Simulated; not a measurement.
Yb2Mo2O7: single-point calculation (part 1 of 2)

The run: single-point calculation of Yb2Mo2O7 (Fd-3m, 22 atoms in the cell). Method and program: DFT PBE, scalar-relativistic, plane waves, PAW, no spin polarisation.

Figures and captions count atoms from 1; the log counts them from 0 in places.

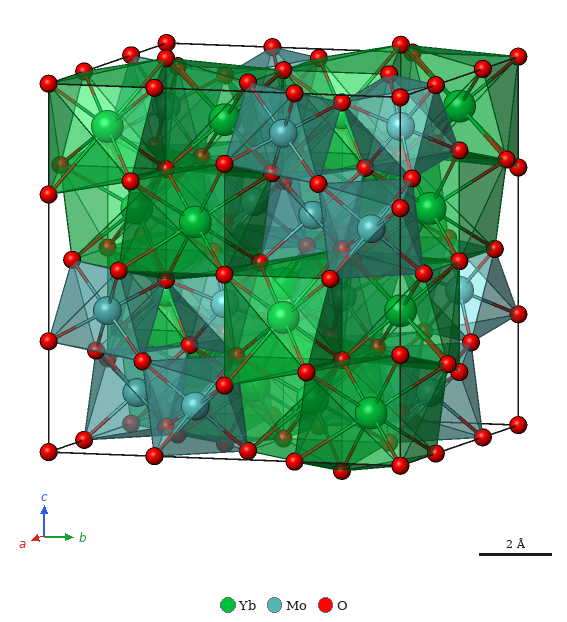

**Figure 1.** The input geometry (polyhedral view of the cell 4 times as large as that of the calculation, set on its symmetry axes, seen at an oblique angle; polyhedra are completed across the faces of the cell). An atom can appear more than once, as a periodic image.

## Input
```yaml
crystal:
  lattice:
    - [0.0, 5.1851964888, 5.1851964888]
    - [5.1851964888, 0.0, 5.1851964888]
    - [5.1851964888, 5.1851964888, 0.0]
  atoms:
    - { symbol: Yb, position: [0.125, 0.125, 0.125] }
    - { symbol: Yb, position: [0.625, 0.125, 0.125] }
    - { symbol: Yb, position: [0.125, 0.125, 0.625] }
    - { symbol: Yb, position: [0.125, 0.625, 0.125] }
    - { symbol: Mo, position: [0.625, 0.625, 0.625] }
    - { symbol: Mo, position: [0.125, 0.625, 0.625] }
    - { symbol: Mo, position: [0.625, 0.625, 0.125] }
    - { symbol: Mo, position: [0.625, 0.125, 0.625] }
    - { symbol: O, position: [0.0, 0.0, 0.0] }
    - { symbol: O, position: [0.25, 0.25, 0.25] }
    - { symbol: O, position: [0.3007499536, 0.3007499536, 0.6992500464] }
    - { symbol: O, position: [0.5507499536, 0.5507499536, 0.9492500464] }
    - { symbol: O, position: [0.6992500464, 0.3007499536, 0.6992500464] }
    - { symbol: O, position: [0.6992500464, 0.3007499536, 0.3007499536] }
    - { symbol: O, position: [0.3007499536, 0.6992500464, 0.6992500464] }
    - { symbol: O, position: [0.3007499536, 0.6992500464, 0.3007499536] }
    - { symbol: O, position: [0.6992500464, 0.6992500464, 0.3007499536] }
    - { symbol: O, position: [0.9492500464, 0.5507499536, 0.5507499536] }
    - { symbol: O, position: [0.5507499536, 0.9492500464, 0.9492500464] }
    - { symbol: O, position: [0.9492500464, 0.9492500464, 0.5507499536] }
    - { symbol: O, position: [0.9492500464, 0.5507499536, 0.9492500464] }
    - { symbol: O, position: [0.5507499536, 0.9492500464, 0.5507499536] }
basis:
  ecutwfc: 420
  ecutrho_ratio: 4
kpoints:
  mp_grid: { grid: [4, 4, 4] }
hamiltonian:
  xc: pbe
scf:
  occupations: { method: gaussian, width: 0.05 }
output:
  forces: true
  stress: true
  eigenvalues: true
```

Command:
```bash
dft run input.yaml --threads 4 --pin off --max-ram 10240MiB --backend cpu --events-out ev --progress --plain --runs-dir out
```

## Output
```
Engine: dft, x86_64-unknown-linux-gnu
Pseudopotentials: kind: paw
Pseudopotential: Yb, paw, valence charge 24, recommended cutoff 420 eV (normal), Yb.paw
Pseudopotential: Mo, paw, valence charge 14, recommended cutoff 420 eV (normal), Mo.paw
Pseudopotential: O, paw, valence charge 6, recommended cutoff 420 eV (normal), O.paw
Functional definition: PBE
  parameter kappa = 0.804
  parameter beta = 0.06672455060314922
  exchange = pbe_x(kappa = kappa, mu = beta*pi^2/3)
  correlation = pbe_c(beta = beta)
Crystal: 22 atoms, lattice volume = 278.821 Å³
Basis set: ecut = 420 eV, 5577 PW (Γ), exchange–correlation on 100×100×100 points (8 copies of the dense FFT grid, shifted against one another)
Bands: 142, of which v1, the nominal top of the filled ones, is band 118 counted from 1 (117 counted from 0)
Symmetry: 48 space group operations
Space group: Fd-3m (ITA 227), of the structure as read, at distance tolerance 6.5e-5 Å
k-points: 8 of 64
Non-local potential: Yb, projectors of the file, l = 0: 3, l = 1: 2, l = 2: 2, l = 3: 3
Non-local potential: Mo, projectors of the file, l = 0: 3, l = 1: 2, l = 2: 2, l = 3: 1
Non-local potential: O, projectors of the file, l = 0: 2, l = 1: 2, l = 2: 1
PAW form: soft (Blöchl's): semilocal exchange-correlation on the pseudo side does not see the compensation charge
PAW one-centre angular grid: Yb, 590 points (default); XC on 64 Gauss nodes
PAW one-centre angular grid: Mo, 590 points (default); XC on 64 Gauss nodes
PAW one-centre angular grid: O, 110 points (default); XC on 64 Gauss nodes
Initial density: superposition of atomic densities (neutral atoms: chi_scale 0, normalization atom), corrected by the library's trained network
Initial wavefunctions: pseudopotential atomic-orbital guess
Functional: x = pbe(κ = 0.804, μ = 0.2195149727645171), c = pbe(β = 0.06672455060314922)
SCF iter   1: F=—  HF=-82966.584997 eV  |F-HF|=—  |Δ(HF+E_count)|=         —  Δρ=9.47e-2  dr2=3.54e1  ethr=1.77e-3  ⟨swp⟩=6.0  Hψ=4857  notcnv=0  defer=9
preconditioner: auto → LDOS  [metal: Δε(μ)=0.006 eV  Ē_g=10.665 eV  σ=0.050 eV  W_gap=0.07  n_scr=88 (ndim 8)  ℏωp=31.1 eV  f_vac=0.054  D(μ)=80.53/eV (n_scr^D=1806)  β→1.0]
SCF iter   2: F=—  HF=-82967.068385 eV  |F-HF|=—  |Δ(HF+E_count)|=   4.83e-1  Δρ=1.17e-1  dr2=4.47e1  ethr=1.77e-3  ⟨swp⟩=2.4  Hψ=1382  notcnv=0  defer=102
SCF iter   3: F=—  HF=-82968.255490 eV  |F-HF|=—  |Δ(HF+E_count)|=    1.19e0  Δρ=1.75e-1  dr2=1.04e2  ethr=1.77e-3  ⟨swp⟩=1.2  Hψ=1040  notcnv=0  defer=102  recentre
SCF iter   4: F=—  HF=-82966.635977 eV  |F-HF|=—  |Δ(HF+E_count)|=    1.62e0  Δρ=1.11e-1  dr2=4.22e1  ethr=1.77e-3  ⟨swp⟩=1.9  Hψ=1469  notcnv=0  defer=83
SCF iter   5: F=—  HF=-82966.321575 eV  |F-HF|=—  |Δ(HF+E_count)|=   3.14e-1  Δρ=2.18e-2  dr2=9.52e-1  ethr=1.77e-3  ⟨swp⟩=1.8  Hψ=1399  notcnv=0  defer=83
SCF iter   6: F=—  HF=-82966.688537 eV  |F-HF|=—  |Δ(HF+E_count)|=   3.67e-1  Δρ=1.15e-1  dr2=5.15e1  ethr=4.04e-4  ⟨swp⟩=3.0  Hψ=2126  notcnv=0  defer=109  recentre
SCF iter   7: F=—  HF=-82966.551536 eV  |F-HF|=—  |Δ(HF+E_count)|=   1.37e-1  Δρ=9.21e-2  dr2=3.28e1  ethr=4.04e-4  ⟨swp⟩=1.1  Hψ=1028  notcnv=0  defer=109
SCF iter   8: F=—  HF=-82966.984039 eV  |F-HF|=—  |Δ(HF+E_count)|=   4.33e-1  Δρ=1.27e-1  dr2=6.18e1  ethr=4.04e-4  ⟨swp⟩=1.2  Hψ=1031  notcnv=0  defer=109
SCF iter   9: F=—  HF=-82967.215974 eV  |F-HF|=—  |Δ(HF+E_count)|=   2.32e-1  Δρ=1.46e-1  dr2=8.13e1  ethr=4.04e-4  ⟨swp⟩=2.0  Hψ=1348  notcnv=0  defer=99
SCF iter  10: F=—  HF=-82967.123752 eV  |F-HF|=—  |Δ(HF+E_count)|=   9.22e-2  Δρ=1.42e-1  dr2=7.77e1  ethr=4.04e-4  ⟨swp⟩=1.9  Hψ=1186  notcnv=0  defer=99
SCF iter  11: F=—  HF=-82966.657816 eV  |F-HF|=—  |Δ(HF+E_count)|=   4.66e-1  Δρ=9.91e-2  dr2=3.79e1  ethr=4.04e-4  ⟨swp⟩=1.9  Hψ=1172  notcnv=0  defer=99
SCF iter  12: F=—  HF=-82966.322000 eV  |F-HF|=—  |Δ(HF+E_count)|=   3.36e-1  Δρ=1.62e-2  dr2=8.33e-1  ethr=4.04e-4  ⟨swp⟩=2.1  Hψ=1118  notcnv=0  defer=99
SCF iter  13: F=—  HF=-82966.221351 eV  |F-HF|=—  |Δ(HF+E_count)|=   1.01e-1  Δρ=6.78e-3  dr2=1.16e-1  ethr=3.53e-4  ⟨swp⟩=1.6  Hψ=1325  notcnv=0  defer=95
SCF iter  14: F=—  HF=-82966.225745 eV  |F-HF|=—  |Δ(HF+E_count)|=   4.39e-3  Δρ=2.88e-2  dr2=3.12e0  ethr=4.92e-5  ⟨swp⟩=2.0  Hψ=1889  notcnv=0  defer=99  recentre
SCF iter  15: F=—  HF=-82966.205917 eV  |F-HF|=—  |Δ(HF+E_count)|=   1.98e-2  Δρ=6.04e-3  dr2=1.29e-1  ethr=4.92e-5  ⟨swp⟩=1.1  Hψ=1133  notcnv=0  defer=99
SCF iter  16: F=—  HF=-82966.224954 eV  |F-HF|=—  |Δ(HF+E_count)|=   1.90e-2  Δρ=2.88e-2  dr2=3.28e0  ethr=4.92e-5  ⟨swp⟩=2.0  Hψ=1694  notcnv=0  defer=99  recentre
SCF iter  17: F=—  HF=-82966.202580 eV  |F-HF|=—  |Δ(HF+E_count)|=   2.24e-2  Δρ=9.41e-3  dr2=3.52e-1  ethr=4.92e-5  ⟨swp⟩=1.6  Hψ=1155  notcnv=0  defer=99
SCF iter  18: F=—  HF=-82966.207648 eV  |F-HF|=—  |Δ(HF+E_count)|=   5.07e-3  Δρ=1.37e-2  dr2=7.23e-1  ethr=4.92e-5  ⟨swp⟩=1.2  Hψ=1030  notcnv=0  defer=99
SCF iter  19: F=—  HF=-82966.203585 eV  |F-HF|=—  |Δ(HF+E_count)|=   4.06e-3  Δρ=3.82e-3  dr2=3.65e-2  ethr=4.92e-5  ⟨swp⟩=1.1  Hψ=1028  notcnv=0  defer=99
SCF iter  20: F=—  HF=-82966.200966 eV  |F-HF|=—  |Δ(HF+E_count)|=   2.62e-3  Δρ=5.94e-3  dr2=1.23e-1  ethr=1.55e-5  ⟨swp⟩=1.9  Hψ=1673  notcnv=0  defer=100  recentre
SCF iter  21: F=—  HF=-82966.201434 eV  |F-HF|=—  |Δ(HF+E_count)|=   4.68e-4  Δρ=3.47e-3  dr2=2.55e-2  ethr=1.55e-5  ⟨swp⟩=1.1  Hψ=1028  notcnv=0  defer=100
SCF iter  22: F=—  HF=-82966.202412 eV  |F-HF|=—  |Δ(HF+E_count)|=   9.78e-4  Δρ=4.11e-3  dr2=2.93e-2  ethr=1.08e-5  ⟨swp⟩=1.9  Hψ=1532  notcnv=0  defer=100
SCF iter  23: F=—  HF=-82966.198639 eV  |F-HF|=—  |Δ(HF+E_count)|=   3.77e-3  Δρ=2.29e-3  dr2=5.05e-3  ethr=1.08e-5  ⟨swp⟩=1.1  Hψ=1030  notcnv=0  defer=100
SCF iter  24: F=—  HF=-82966.195786 eV  |F-HF|=—  |Δ(HF+E_count)|=   2.85e-3  Δρ=3.59e-3  dr2=5.54e-2  ethr=2.14e-6  ⟨swp⟩=2.0  Hψ=1934  notcnv=0  defer=100  recentre
SCF iter  25: F=—  HF=-82966.195880 eV  |F-HF|=—  |Δ(HF+E_count)|=   9.33e-5  Δρ=1.63e-3  dr2=8.94e-3  ethr=2.14e-6  ⟨swp⟩=1.2  Hψ=1029  notcnv=0  defer=100
SCF iter  26: F=—  HF=-82966.194915 eV  |F-HF|=—  |Δ(HF+E_count)|=   9.65e-4  Δρ=5.49e-4  dr2=6.93e-4  ethr=2.14e-6  ⟨swp⟩=1.0  Hψ=1027  notcnv=0  defer=100
SCF iter  27: F=—  HF=-82966.194901 eV  |F-HF|=—  |Δ(HF+E_count)|=   1.32e-5  Δρ=1.08e-3  dr2=4.45e-3  ethr=2.94e-7  ⟨swp⟩=1.9  Hψ=1119  notcnv=0  defer=100  recentre
SCF iter  28: F=—  HF=-82966.194861 eV  |F-HF|=—  |Δ(HF+E_count)|=   4.02e-5  Δρ=1.27e-4  dr2=4.25e-5  ethr=2.94e-7  ⟨swp⟩=1.1  Hψ=1028  notcnv=0  defer=100
SCF iter  29: F=—  HF=-82966.194661 eV  |F-HF|=—  |Δ(HF+E_count)|=   2.00e-4  Δρ=2.05e-4  dr2=1.40e-4  ethr=1.80e-8  ⟨swp⟩=2.0  Hψ=1825  notcnv=0  defer=100
SCF iter  30: F=—  HF=-82966.194657 eV  |F-HF|=—  |Δ(HF+E_count)|=   3.61e-6  Δρ=3.48e-5  dr2=2.63e-6  ethr=1.80e-8  ⟨swp⟩=1.9  Hψ=1170  notcnv=0  defer=100
SCF iter  31: F=—  HF=-82966.194656 eV  |F-HF|=—  |Δ(HF+E_count)|=   8.59e-7  Δρ=1.04e-5  dr2=1.69e-7  ethr=1.11e-9  ⟨swp⟩=2.0  Hψ=1894  notcnv=0  defer=100
SCF iter  32: F=-82966.194656 eV  HF=-82966.194656 eV  |F-HF|=6.47e-8  |Δ(HF+E_count)|=   1.76e-8  Δρ=4.14e-6  dr2=3.95e-8  ethr=4.24e-11  ⟨swp⟩=11.8  Hψ=5415  notcnv=0
SCF 1 converged in 32 iterations: F = -82966.194656 eV  dr2 = 3.95e-8
  greatest PAW one-centre occupation: 0.998 electrons in one spin orbital (limit 2), on the Mo atom at site 7 (counted from 0), in its partial waves of l = 0
```

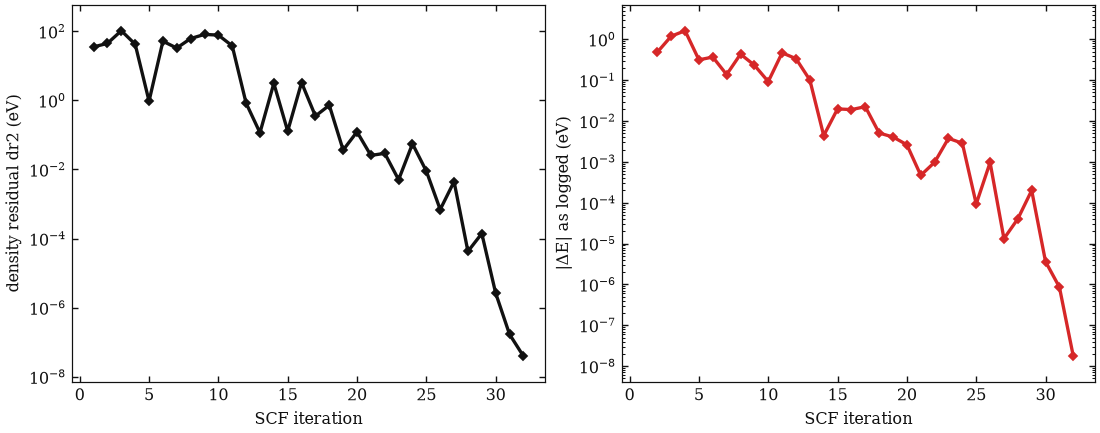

**Figure 2.** Convergence of the self-consistent field: density residual dr2 and size of the energy change against the SCF iteration. The residual falls unevenly and jumps up by a factor of two or more 9 times on the way down.

```
SCF converged after 32 iterations
Free energy (F): -82966.194656 eV
Harris-Foulkes:  -82966.194656 eV  (|F-HF|=6.47e-8)
Internal energy: -82966.137519 eV  (E = F + TS)
E sigma→0 (E₀):  -82966.166088 eV
Entropy (-TS):   -0.057137 eV (-2.597 meV/atom)
Fermi energy:    13.264878 eV
--- Per-component energies (eV) ---
  E_band       = -209.278165
  E_kinetic    = 5638.167552
  E_local      = -31630.372424  (includes V_loc(G=0)·N_el)
  E_nonlocal   = 3389.719611
  E_hartree    = 12999.867275
  E_xc         = -2426.785575
  E_vxc        = -3056.144620  (∫ρ·V_xc dr)
  E_paw        = -44399.284012  (= ΣΔE_a)
  E_vpaw       = -550.447376  (= ΣTr[D̂ρ^β])
  E_aug_tail   = 0.034635  (compensation charges beyond the density's cutoff)
  E_ewald      = -26537.484582
  E_smearing   = -0.057137  (= −TS)
  E_closure    = 0.000000  (closes the sum)
  Σ components = -82966.194656   (vs F -82966.194656, Δ=0.00e0)
--- Forces (eV/Å), atoms counted from 1 ---
  atom   1  Yb     0.00000000    -0.00000000     0.00000000
  atom   2  Yb    -0.00000000     0.00000000    -0.00000000
  atom   3  Yb     0.00000000    -0.00000000     0.00000000
  atom   4  Yb     0.00000000    -0.00000000    -0.00000000
  atom   5  Mo     0.00000000    -0.00000000    -0.00000000
  atom   6  Mo     0.00000000    -0.00000000     0.00000000
  atom   7  Mo     0.00000000     0.00000000    -0.00000000
  atom   8  Mo     0.00000000    -0.00000000    -0.00000000
  atom   9  O      0.00000000    -0.00000000     0.00000000
  atom  10  O      0.00000000    -0.00000000    -0.00000000
  atom  11  O     -0.00000000    -0.00000000     0.25971925
  atom  12  O      0.00000000     0.00000000     0.25971925
  atom  13  O      0.00000000    -0.25971925    -0.00000000
  atom  14  O      0.25971925     0.00000000    -0.00000000
  atom  15  O     -0.25971925    -0.00000000    -0.00000000
  atom  16  O     -0.00000000     0.25971925    -0.00000000
  atom  17  O     -0.00000000     0.00000000    -0.25971925
  atom  18  O      0.25971925     0.00000000    -0.00000000
  atom  19  O     -0.25971925    -0.00000000     0.00000000
  atom  20  O      0.00000000     0.00000000    -0.25971925
  atom  21  O      0.00000000    -0.25971925    -0.00000000
  atom  22  O      0.00000000     0.25971925     0.00000000
  max |Σ_I F_I| component: 3.34e-16 eV/Å
--- Stress (GPa, compression-positive) ---
       -1.100433       0.000000       0.000000
        0.000000      -1.100433       0.000000
        0.000000       0.000000      -1.100433
  P = ⅓ Tr σ = -1.1004 GPa (-11.004 kbar)
--- Band table (eV; the first three rows and the last of 8) ---
```

Timing: the PBE single point behind this (22 atoms in its input) needed 17 s (wall time) on 4 threads of Intel Xeon Platinum 8259CL (Skylake/Cascade Lake), with a peak memory of 1.3 GiB. The host was shared, and the program was a development build.
